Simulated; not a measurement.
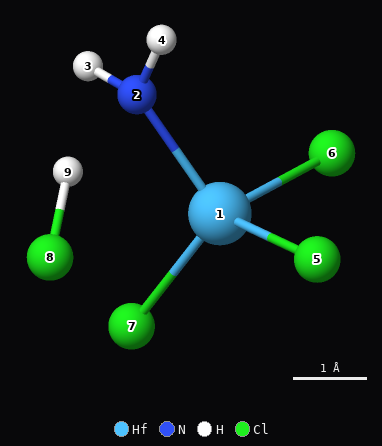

**Figure 1.** The input geometry (ball-and-stick view, seen at a tilt; atoms are numbered from 1 in the order of the input). Sticks mark near contacts.

Molecular dynamics, with input and output: HfNH3Cl4 (part 1 of 4)

System: HfNH3Cl4.
Method: RKS B3LYP-D4/def2-SVP.

It belongs to a series of runs on one base structure; here: dynamics from the highest image of the converged band. Figures and captions count atoms from 1; the log counts them from 0 in places.

### The input
```yaml
crystal:
  periodic: [false, false, false]
  atoms:
    - { symbol: Hf, position_ang: [0.048614, -0.046467, 0.109802] }
    - { symbol: "N", position_ang: [0.055135, -0.042777, 2.1726] }
    - { symbol: H, position_ang: [-0.781896, -0.246347, 2.723326] }
    - { symbol: H, position_ang: [0.643355, 0.588761, 2.720683] }
    - { symbol: Cl, position_ang: [2.20149, 0.366005, -0.751918] }
    - { symbol: Cl, position_ang: [-1.126732, 1.913188, -0.43298] }
    - { symbol: Cl, position_ang: [-1.342103, -1.750216, -0.733713] }
    - { symbol: Cl, position_ang: [1.571946, -2.591513, 1.414102] }
    - { symbol: H, position_ang: [0.979691, -1.602632, 2.100299] }
basis:
  gaussian: { orbitals: def2-SVP }
hamiltonian:
  xc: b3lyp
  dispersion: d4
md:
  timestep: 0.5
  n_steps: 200
  ensemble: nve
  temperature: 100.0
  initial_velocities: maxwell_boltzmann
  seed: 3841
```

Hardware: 4 threads of Arm Neoverse V1, 24 GiB of memory available, shared host.

Command:
```bash
dft run input.yaml --threads 4 --pin off --max-ram 5120MiB --backend cpu --events-out ev --progress --plain --runs-dir out
```

### Log
```
Engine: dft, aarch64-unknown-linux-gnu
Functional definition: B3LYP
  parameter a0 = 0.2
  parameter ax = 0.72
  parameter ac = 0.81
  exchange = (1 - a0 - ax)*slater_x + ax*b88_x + a0*exact_x
  correlation = (1 - ac)*vwn_rpa_c + ac*lyp_c
1350 factors; integrals over basis functions are off by at most 4.9e-4 eV
mean field evaluation 1: about -52921.9640 eV, gradient 6.0e1 eV
mean field evaluation 2: about -52885.0799 eV, gradient 1.3e2 eV
mean field evaluation 4: about -52929.3306 eV, gradient 7.4e0 eV
mean field evaluation 8: about -52929.5201 eV, gradient 3.6e-1 eV
mean field evaluation 16: about -52929.5205 eV, gradient 5.2e-5 eV
mean field -52929.52045420 eV, -1945.1239997743 hartree, gradient 5.2e-5 eV, S^2 0.000000; 0 other end points of the search recorded, 0 dependent functions left out
the calculation of the forces begins
reference -52929.52080488 eV, -1945.1240126616 hartree; 45, 45 occupied and 88, 88 virtual orbitals, 1350 factors
md step     0: t =     0.00 fs  T =   100.0 K  F+E_penalty+E_count = -52930.02386539 eV  E_kin = 0.090482 eV  conserved = -52929.93338340 eV  (29 SCF iters)
these checks for a lower state are left out or cut short: starts, cluster_reference, orbital_swaps, neighbouring_geometries, increment
1350 factors; integrals over basis functions are off by at most 4.9e-4 eV
mean field -52929.51996732 eV, -1945.1239818820 hartree, gradient 7.3e-6 eV, S^2 0.000000; 0 other end points of the search recorded, 0 dependent functions left out
the calculation of the forces begins
reference -52929.52031794 eV, -1945.1239947669 hartree; 45, 45 occupied and 88, 88 virtual orbitals, 1350 factors
md step     1: t =     0.50 fs  T =    99.3 K  F+E_penalty+E_count = -52930.02325261 eV  E_kin = 0.089871 eV  conserved = -52929.93338156 eV  (32 SCF iters, 3 dispersion substeps)
[... from here on the SCF iterations and repeated set-up lines of each step are left out, up to the last step ...]
md step     2: t =     1.00 fs  T =    97.4 K  F+E_penalty+E_count = -52930.02152811 eV  E_kin = 0.088156 eV  conserved = -52929.93337234 eV  (32 SCF iters, 3 dispersion substeps)
md step     3: t =     1.50 fs  T =    94.5 K  F+E_penalty+E_count = -52930.01884502 eV  E_kin = 0.085488 eV  conserved = -52929.93335735 eV  (32 SCF iters, 3 dispersion substeps)
md step     4: t =     2.00 fs  T =    90.7 K  F+E_penalty+E_count = -52930.01544555 eV  E_kin = 0.082106 eV  conserved = -52929.93333949 eV  (32 SCF iters, 3 dispersion substeps)
md step     5: t =     2.50 fs  T =    86.5 K  F+E_penalty+E_count = -52930.01161654 eV  E_kin = 0.078295 eV  conserved = -52929.93332171 eV  (32 SCF iters, 3 dispersion substeps)
md step     6: t =     3.00 fs  T =    82.2 K  F+E_penalty+E_count = -52930.00764062 eV  E_kin = 0.074334 eV  conserved = -52929.93330657 eV  (31 SCF iters, 3 dispersion substeps)
md step     7: t =     3.50 fs  T =    77.9 K  F+E_penalty+E_count = -52930.00375551 eV  E_kin = 0.070460 eV  conserved = -52929.93329571 eV  (32 SCF iters, 3 dispersion substeps)
md step     8: t =     4.00 fs  T =    73.9 K  F+E_penalty+E_count = -52930.00013182 eV  E_kin = 0.066843 eV  conserved = -52929.93328897 eV  (32 SCF iters, 3 dispersion substeps)
md step     9: t =     4.50 fs  T =    70.3 K  F+E_penalty+E_count = -52929.99687390 eV  E_kin = 0.063589 eV  conserved = -52929.93328522 eV  (32 SCF iters, 3 dispersion substeps)
md step    10: t =     5.00 fs  T =    67.1 K  F+E_penalty+E_count = -52929.99403776 eV  E_kin = 0.060755 eV  conserved = -52929.93328298 eV  (32 SCF iters, 3 dispersion substeps)
md step    11: t =     5.50 fs  T =    64.5 K  F+E_penalty+E_count = -52929.99165541 eV  E_kin = 0.058374 eV  conserved = -52929.93328106 eV  (32 SCF iters, 3 dispersion substeps)
md step    12: t =     6.00 fs  T =    62.4 K  F+E_penalty+E_count = -52929.98975328 eV  E_kin = 0.056474 eV  conserved = -52929.93327935 eV  (33 SCF iters, 3 dispersion substeps)
md step    13: t =     6.50 fs  T =    60.9 K  F+E_penalty+E_count = -52929.98835412 eV  E_kin = 0.055075 eV  conserved = -52929.93327892 eV  (32 SCF iters, 3 dispersion substeps)
md step    14: t =     7.00 fs  T =    59.9 K  F+E_penalty+E_count = -52929.98746052 eV  E_kin = 0.054179 eV  conserved = -52929.93328155 eV  (32 SCF iters, 3 dispersion substeps)
md step    15: t =     7.50 fs  T =    59.4 K  F+E_penalty+E_count = -52929.98702745 eV  E_kin = 0.053739 eV  conserved = -52929.93328882 eV  (32 SCF iters, 3 dispersion substeps)
md step    16: t =     8.00 fs  T =    59.3 K  F+E_penalty+E_count = -52929.98693877 eV  E_kin = 0.053638 eV  conserved = -52929.93330094 eV  (33 SCF iters, 3 dispersion substeps)
md step    17: t =     8.50 fs  T =    59.3 K  F+E_penalty+E_count = -52929.98700342 eV  E_kin = 0.053687 eV  conserved = -52929.93331625 eV  (33 SCF iters, 3 dispersion substeps)
md step    18: t =     9.00 fs  T =    59.3 K  F+E_penalty+E_count = -52929.98698003 eV  E_kin = 0.053648 eV  conserved = -52929.93333213 eV  (30 SCF iters, 3 dispersion substeps)
md step    19: t =     9.50 fs  T =    58.9 K  F+E_penalty+E_count = -52929.98662261 eV  E_kin = 0.053278 eV  conserved = -52929.93334442 eV  (32 SCF iters, 3 dispersion substeps)
md step    20: t =    10.00 fs  T =    57.9 K  F+E_penalty+E_count = -52929.98573781 eV  E_kin = 0.052387 eV  conserved = -52929.93335087 eV  (33 SCF iters, 3 dispersion substeps)
md step    21: t =    10.50 fs  T =    56.2 K  F+E_penalty+E_count = -52929.98422634 eV  E_kin = 0.050876 eV  conserved = -52929.93335019 eV  (32 SCF iters, 3 dispersion substeps)
md step    22: t =    11.00 fs  T =    53.9 K  F+E_penalty+E_count = -52929.98210073 eV  E_kin = 0.048758 eV  conserved = -52929.93334323 eV  (33 SCF iters, 3 dispersion substeps)
md step    23: t =    11.50 fs  T =    51.0 K  F+E_penalty+E_count = -52929.97947150 eV  E_kin = 0.046139 eV  conserved = -52929.93333245 eV  (33 SCF iters, 3 dispersion substeps)
md step    24: t =    12.00 fs  T =    47.7 K  F+E_penalty+E_count = -52929.97650992 eV  E_kin = 0.043189 eV  conserved = -52929.93332060 eV  (32 SCF iters, 3 dispersion substeps)
md step    25: t =    12.50 fs  T =    44.3 K  F+E_penalty+E_count = -52929.97340328 eV  E_kin = 0.040093 eV  conserved = -52929.93331011 eV  (33 SCF iters, 3 dispersion substeps)
md step    26: t =    13.00 fs  T =    40.9 K  F+E_penalty+E_count = -52929.97031726 eV  E_kin = 0.037015 eV  conserved = -52929.93330215 eV  (32 SCF iters, 3 dispersion substeps)
md step    27: t =    13.50 fs  T =    37.7 K  F+E_penalty+E_count = -52929.96737810 eV  E_kin = 0.034082 eV  conserved = -52929.93329637 eV  (33 SCF iters, 3 dispersion substeps)
md step    28: t =    14.00 fs  T =    34.7 K  F+E_penalty+E_count = -52929.96467778 eV  E_kin = 0.031386 eV  conserved = -52929.93329136 eV  (32 SCF iters, 3 dispersion substeps)
md step    29: t =    14.50 fs  T =    32.1 K  F+E_penalty+E_count = -52929.96229673 eV  E_kin = 0.029011 eV  conserved = -52929.93328533 eV  (32 SCF iters, 3 dispersion substeps)
md step    30: t =    15.00 fs  T =    29.9 K  F+E_penalty+E_count = -52929.96033148 eV  E_kin = 0.027054 eV  conserved = -52929.93327717 eV  (33 SCF iters, 3 dispersion substeps)
md step    31: t =    15.50 fs  T =    28.3 K  F+E_penalty+E_count = -52929.95891159 eV  E_kin = 0.025644 eV  conserved = -52929.93326724 eV  (25 SCF iters, 3 dispersion substeps)
md step    32: t =    16.00 fs  T =    27.6 K  F+E_penalty+E_count = -52929.95819356 eV  E_kin = 0.024936 eV  conserved = -52929.93325754 eV  (25 SCF iters, 3 dispersion substeps)
md step    33: t =    16.50 fs  T =    27.7 K  F+E_penalty+E_count = -52929.95832892 eV  E_kin = 0.025078 eV  conserved = -52929.93325121 eV  (25 SCF iters, 3 dispersion substeps)
md step    34: t =    17.00 fs  T =    28.9 K  F+E_penalty+E_count = -52929.95941559 eV  E_kin = 0.026164 eV  conserved = -52929.93325118 eV  (24 SCF iters, 3 dispersion substeps)
md step    35: t =    17.50 fs  T =    31.2 K  F+E_penalty+E_count = -52929.96145190 eV  E_kin = 0.028193 eV  conserved = -52929.93325898 eV  (33 SCF iters, 3 dispersion substeps)
md step    36: t =    18.00 fs  T =    34.3 K  F+E_penalty+E_count = -52929.96431351 eV  E_kin = 0.031040 eV  conserved = -52929.93327383 eV  (32 SCF iters, 3 dispersion substeps)
md step    37: t =    18.50 fs  T =    38.1 K  F+E_penalty+E_count = -52929.96776570 eV  E_kin = 0.034473 eV  conserved = -52929.93329286 eV  (33 SCF iters, 3 dispersion substeps)
md step    38: t =    19.00 fs  T =    42.2 K  F+E_penalty+E_count = -52929.97150832 eV  E_kin = 0.038196 eV  conserved = -52929.93331217 eV  (29 SCF iters, 3 dispersion substeps)
md step    39: t =    19.50 fs  T =    46.3 K  F+E_penalty+E_count = -52929.97523682 eV  E_kin = 0.041909 eV  conserved = -52929.93332826 eV  (33 SCF iters, 3 dispersion substeps)
md step    40: t =    20.00 fs  T =    50.1 K  F+E_penalty+E_count = -52929.97869731 eV  E_kin = 0.045358 eV  conserved = -52929.93333915 eV  (33 SCF iters, 3 dispersion substeps)
md step    41: t =    20.50 fs  T =    53.5 K  F+E_penalty+E_count = -52929.98171793 eV  E_kin = 0.048373 eV  conserved = -52929.93334478 eV  (33 SCF iters, 3 dispersion substeps)
md step    42: t =    21.00 fs  T =    56.2 K  F+E_penalty+E_count = -52929.98420995 eV  E_kin = 0.050863 eV  conserved = -52929.93334664 eV  (32 SCF iters, 3 dispersion substeps)
md step    43: t =    21.50 fs  T =    58.4 K  F+E_penalty+E_count = -52929.98614474 eV  E_kin = 0.052798 eV  conserved = -52929.93334682 eV  (33 SCF iters, 3 dispersion substeps)
md step    44: t =    22.00 fs  T =    59.9 K  F+E_penalty+E_count = -52929.98752074 eV  E_kin = 0.054174 eV  conserved = -52929.93334697 eV  (33 SCF iters, 3 dispersion substeps)
md step    45: t =    22.50 fs  T =    60.8 K  F+E_penalty+E_count = -52929.98833678 eV  E_kin = 0.054989 eV  conserved = -52929.93334773 eV  (32 SCF iters, 3 dispersion substeps)
md step    46: t =    23.00 fs  T =    61.0 K  F+E_penalty+E_count = -52929.98858301 eV  E_kin = 0.055235 eV  conserved = -52929.93334819 eV  (33 SCF iters, 3 dispersion substeps)
md step    47: t =    23.50 fs  T =    60.7 K  F+E_penalty+E_count = -52929.98825425 eV  E_kin = 0.054908 eV  conserved = -52929.93334649 eV  (33 SCF iters, 3 dispersion substeps)
md step    48: t =    24.00 fs  T =    59.7 K  F+E_penalty+E_count = -52929.98737911 eV  E_kin = 0.054039 eV  conserved = -52929.93334056 eV  (33 SCF iters, 3 dispersion substeps)
md step    49: t =    24.50 fs  T =    58.3 K  F+E_penalty+E_count = -52929.98605218 eV  E_kin = 0.052723 eV  conserved = -52929.93332920 eV  (33 SCF iters, 3 dispersion substeps)
md step    50: t =    25.00 fs  T =    56.5 K  F+E_penalty+E_count = -52929.98445247 eV  E_kin = 0.051140 eV  conserved = -52929.93331295 eV  (33 SCF iters, 3 dispersion substeps)
md step    51: t =    25.50 fs  T =    54.8 K  F+E_penalty+E_count = -52929.98283485 eV  E_kin = 0.049541 eV  conserved = -52929.93329433 eV  (33 SCF iters, 3 dispersion substeps)
md step    52: t =    26.00 fs  T =    53.3 K  F+E_penalty+E_count = -52929.98149075 eV  E_kin = 0.048214 eV  conserved = -52929.93327720 eV  (32 SCF iters, 3 dispersion substeps)
md step    53: t =    26.50 fs  T =    52.4 K  F+E_penalty+E_count = -52929.98068760 eV  E_kin = 0.047422 eV  conserved = -52929.93326559 eV  (33 SCF iters, 3 dispersion substeps)
md step    54: t =    27.00 fs  T =    52.3 K  F+E_penalty+E_count = -52929.98060657 eV  E_kin = 0.047344 eV  conserved = -52929.93326218 eV  (32 SCF iters, 3 dispersion substeps)
md step    55: t =    27.50 fs  T =    53.1 K  F+E_penalty+E_count = -52929.98130143 eV  E_kin = 0.048034 eV  conserved = -52929.93326729 eV  (32 SCF iters, 3 dispersion substeps)
md step    56: t =    28.00 fs  T =    54.6 K  F+E_penalty+E_count = -52929.98269336 eV  E_kin = 0.049414 eV  conserved = -52929.93327893 eV  (30 SCF iters, 3 dispersion substeps)
md step    57: t =    28.50 fs  T =    56.7 K  F+E_penalty+E_count = -52929.98460211 eV  E_kin = 0.051309 eV  conserved = -52929.93329358 eV  (32 SCF iters, 3 dispersion substeps)
md step    58: t =    29.00 fs  T =    59.1 K  F+E_penalty+E_count = -52929.98679979 eV  E_kin = 0.053492 eV  conserved = -52929.93330789 eV  (32 SCF iters, 3 dispersion substeps)
md step    59: t =    29.50 fs  T =    61.6 K  F+E_penalty+E_count = -52929.98906485 eV  E_kin = 0.055745 eV  conserved = -52929.93331949 eV  (32 SCF iters, 3 dispersion substeps)
md step    60: t =    30.00 fs  T =    64.0 K  F+E_penalty+E_count = -52929.99121883 eV  E_kin = 0.057891 eV  conserved = -52929.93332756 eV  (33 SCF iters, 3 dispersion substeps)
md step    61: t =    30.50 fs  T =    66.1 K  F+E_penalty+E_count = -52929.99313668 eV  E_kin = 0.059804 eV  conserved = -52929.93333315 eV  (33 SCF iters, 3 dispersion substeps)
md step    62: t =    31.00 fs  T =    67.9 K  F+E_penalty+E_count = -52929.99473222 eV  E_kin = 0.061394 eV  conserved = -52929.93333784 eV  (32 SCF iters, 3 dispersion substeps)
md step    63: t =    31.50 fs  T =    69.2 K  F+E_penalty+E_count = -52929.99593237 eV  E_kin = 0.062589 eV  conserved = -52929.93334306 eV  (33 SCF iters, 3 dispersion substeps)
md step    64: t =    32.00 fs  T =    70.0 K  F+E_penalty+E_count = -52929.99665396 eV  E_kin = 0.063305 eV  conserved = -52929.93334933 eV  (33 SCF iters, 3 dispersion substeps)
md step    65: t =    32.50 fs  T =    70.1 K  F+E_penalty+E_count = -52929.99679578 eV  E_kin = 0.063440 eV  conserved = -52929.93335581 eV  (33 SCF iters, 3 dispersion substeps)
md step    66: t =    33.00 fs  T =    69.5 K  F+E_penalty+E_count = -52929.99625167 eV  E_kin = 0.062891 eV  conserved = -52929.93336073 eV  (32 SCF iters, 3 dispersion substeps)
md step    67: t =    33.50 fs  T =    68.1 K  F+E_penalty+E_count = -52929.99494056 eV  E_kin = 0.061579 eV  conserved = -52929.93336141 eV  (32 SCF iters, 3 dispersion substeps)
md step    68: t =    34.00 fs  T =    65.7 K  F+E_penalty+E_count = -52929.99284513 eV  E_kin = 0.059489 eV  conserved = -52929.93335616 eV  (33 SCF iters, 3 dispersion substeps)
md step    69: t =    34.50 fs  T =    62.7 K  F+E_penalty+E_count = -52929.99004096 eV  E_kin = 0.056696 eV  conserved = -52929.93334452 eV  (33 SCF iters, 3 dispersion substeps)
md step    70: t =    35.00 fs  T =    59.0 K  F+E_penalty+E_count = -52929.98670458 eV  E_kin = 0.053377 eV  conserved = -52929.93332787 eV  (33 SCF iters, 3 dispersion substeps)
md step    71: t =    35.50 fs  T =    55.0 K  F+E_penalty+E_count = -52929.98309274 eV  E_kin = 0.049784 eV  conserved = -52929.93330921 eV  (33 SCF iters, 3 dispersion substeps)
md step    72: t =    36.00 fs  T =    51.1 K  F+E_penalty+E_count = -52929.97949684 eV  E_kin = 0.046205 eV  conserved = -52929.93329191 eV  (33 SCF iters, 3 dispersion substeps)
md step    73: t =    36.50 fs  T =    47.4 K  F+E_penalty+E_count = -52929.97618817 eV  E_kin = 0.042909 eV  conserved = -52929.93327923 eV  (33 SCF iters, 3 dispersion substeps)
md step    74: t =    37.00 fs  T =    44.3 K  F+E_penalty+E_count = -52929.97337032 eV  E_kin = 0.040098 eV  conserved = -52929.93327212 eV  (33 SCF iters, 3 dispersion substeps)
md step    75: t =    37.50 fs  T =    41.9 K  F+E_penalty+E_count = -52929.97115833 eV  E_kin = 0.037888 eV  conserved = -52929.93327030 eV  (30 SCF iters, 3 dispersion substeps)
md step    76: t =    38.00 fs  T =    40.1 K  F+E_penalty+E_count = -52929.96958452 eV  E_kin = 0.036313 eV  conserved = -52929.93327193 eV  (33 SCF iters, 3 dispersion substeps)
md step    77: t =    38.50 fs  T =    39.1 K  F+E_penalty+E_count = -52929.96862642 eV  E_kin = 0.035352 eV  conserved = -52929.93327486 eV  (32 SCF iters, 3 dispersion substeps)
md step    78: t =    39.00 fs  T =    38.6 K  F+E_penalty+E_count = -52929.96824000 eV  E_kin = 0.034962 eV  conserved = -52929.93327758 eV  (33 SCF iters, 3 dispersion substeps)
md step    79: t =    39.50 fs  T =    38.8 K  F+E_penalty+E_count = -52929.96838295 eV  E_kin = 0.035103 eV  conserved = -52929.93327980 eV  (33 SCF iters, 3 dispersion substeps)
md step    80: t =    40.00 fs  T =    39.5 K  F+E_penalty+E_count = -52929.96901941 eV  E_kin = 0.035737 eV  conserved = -52929.93328248 eV  (33 SCF iters, 3 dispersion substeps)
md step    81: t =    40.50 fs  T =    40.7 K  F+E_penalty+E_count = -52929.97010618 eV  E_kin = 0.036819 eV  conserved = -52929.93328708 eV  (33 SCF iters, 3 dispersion substeps)
md step    82: t =    41.00 fs  T =    42.3 K  F+E_penalty+E_count = -52929.97157002 eV  E_kin = 0.038275 eV  conserved = -52929.93329487 eV  (33 SCF iters, 3 dispersion substeps)
md step    83: t =    41.50 fs  T =    44.2 K  F+E_penalty+E_count = -52929.97328758 eV  E_kin = 0.039981 eV  conserved = -52929.93330624 eV  (33 SCF iters, 3 dispersion substeps)
md step    84: t =    42.00 fs  T =    46.2 K  F+E_penalty+E_count = -52929.97507921 eV  E_kin = 0.041759 eV  conserved = -52929.93332019 eV  (33 SCF iters, 3 dispersion substeps)
md step    85: t =    42.50 fs  T =    48.0 K  F+E_penalty+E_count = -52929.97672330 eV  E_kin = 0.043388 eV  conserved = -52929.93333489 eV  (33 SCF iters, 3 dispersion substeps)
md step    86: t =    43.00 fs  T =    49.3 K  F+E_penalty+E_count = -52929.97798799 eV  E_kin = 0.044640 eV  conserved = -52929.93334750 eV  (33 SCF iters, 3 dispersion substeps)
md step    87: t =    43.50 fs  T =    50.1 K  F+E_penalty+E_count = -52929.97867462 eV  E_kin = 0.045319 eV  conserved = -52929.93335540 eV  (33 SCF iters, 3 dispersion substeps)
md step    88: t =    44.00 fs  T =    50.1 K  F+E_penalty+E_count = -52929.97865851 eV  E_kin = 0.045301 eV  conserved = -52929.93335709 eV  (33 SCF iters, 3 dispersion substeps)
md step    89: t =    44.50 fs  T =    49.2 K  F+E_penalty+E_count = -52929.97791427 eV  E_kin = 0.044562 eV  conserved = -52929.93335224 eV  (33 SCF iters, 3 dispersion substeps)
md step    90: t =    45.00 fs  T =    47.7 K  F+E_penalty+E_count = -52929.97651882 eV  E_kin = 0.043177 eV  conserved = -52929.93334219 eV  (33 SCF iters, 3 dispersion substeps)
md step    91: t =    45.50 fs  T =    45.6 K  F+E_penalty+E_count = -52929.97463044 eV  E_kin = 0.041301 eV  conserved = -52929.93332931 eV  (32 SCF iters, 3 dispersion substeps)
md step    92: t =    46.00 fs  T =    43.3 K  F+E_penalty+E_count = -52929.97245282 eV  E_kin = 0.039137 eV  conserved = -52929.93331599 eV  (32 SCF iters, 3 dispersion substeps)
md step    93: t =    46.50 fs  T =    40.8 K  F+E_penalty+E_count = -52929.97019788 eV  E_kin = 0.036894 eV  conserved = -52929.93330389 eV  (32 SCF iters, 3 dispersion substeps)
md step    94: t =    47.00 fs  T =    38.4 K  F+E_penalty+E_count = -52929.96805948 eV  E_kin = 0.034766 eV  conserved = -52929.93329358 eV  (30 SCF iters, 3 dispersion substeps)
md step    95: t =    47.50 fs  T =    36.4 K  F+E_penalty+E_count = -52929.96620394 eV  E_kin = 0.032919 eV  conserved = -52929.93328474 eV  (32 SCF iters, 3 dispersion substeps)
md step    96: t =    48.00 fs  T =    34.8 K  F+E_penalty+E_count = -52929.96477443 eV  E_kin = 0.031498 eV  conserved = -52929.93327671 eV  (32 SCF iters, 3 dispersion substeps)
md step    97: t =    48.50 fs  T =    33.9 K  F+E_penalty+E_count = -52929.96390028 eV  E_kin = 0.030631 eV  conserved = -52929.93326927 eV  (33 SCF iters, 3 dispersion substeps)
md step    98: t =    49.00 fs  T =    33.6 K  F+E_penalty+E_count = -52929.96370027 eV  E_kin = 0.030437 eV  conserved = -52929.93326299 eV  (33 SCF iters, 3 dispersion substeps)
md step    99: t =    49.50 fs  T =    34.3 K  F+E_penalty+E_count = -52929.96427400 eV  E_kin = 0.031015 eV  conserved = -52929.93325908 eV  (33 SCF iters, 3 dispersion substeps)
```

Run time: the B3LYP-D4/def2-SVP dynamics run behind this (9 atoms in its input) needed 11 min on 4 threads of Arm Neoverse V1. The machine was shared, and the program was a development build.
